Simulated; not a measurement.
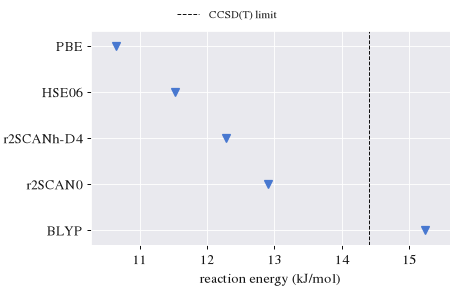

Electronic reaction energy of Ge₄H₁₀ ([GeH3][GeH2][GeH2][GeH3]) + GeSiH₆ ([SiH3][GeH3]) → Ge₃SiH₁₀ ([GeH3][SiH2][GeH2][GeH3]) + Ge₂H₆ ([GeH3][GeH3]) (SMILES in brackets) at several levels (functionals in def2-TZVPP unless a basis is named), isolated molecules at PBE0-D4 triple-zeta geometries, minima by their frequencies, no zero-point or thermal terms. The line is frozen-core CCSD(T) at the basis limit (MP2 extrapolated from triple and quadruple zeta, plus CCSD(T) less MP2 in a smaller set). No dispersion term is added to PBE, HSE06, r2SCAN0 and BLYP.

Question: What do zero-point energy and temperature add?

Answer: Zero-point change −0.2 kJ/mol; at 298.15 K and 1 bar the CCSD(T) limit plus thermal terms gives an enthalpy of reaction of 13.9 and a free energy of 13.9 kJ/mol (harmonic PBE0-D4 modes, ideal gas).

Question: What range do the values span, the line included?

Answer: From 10.7 kJ/mol (PBE) to 15.2 kJ/mol (BLYP).

Caveats: no scalar relativity up to krypton; outer-core shells are correlated without core-valence functions, which makes the correlated values less sure; one conformer of each flexible molecule.
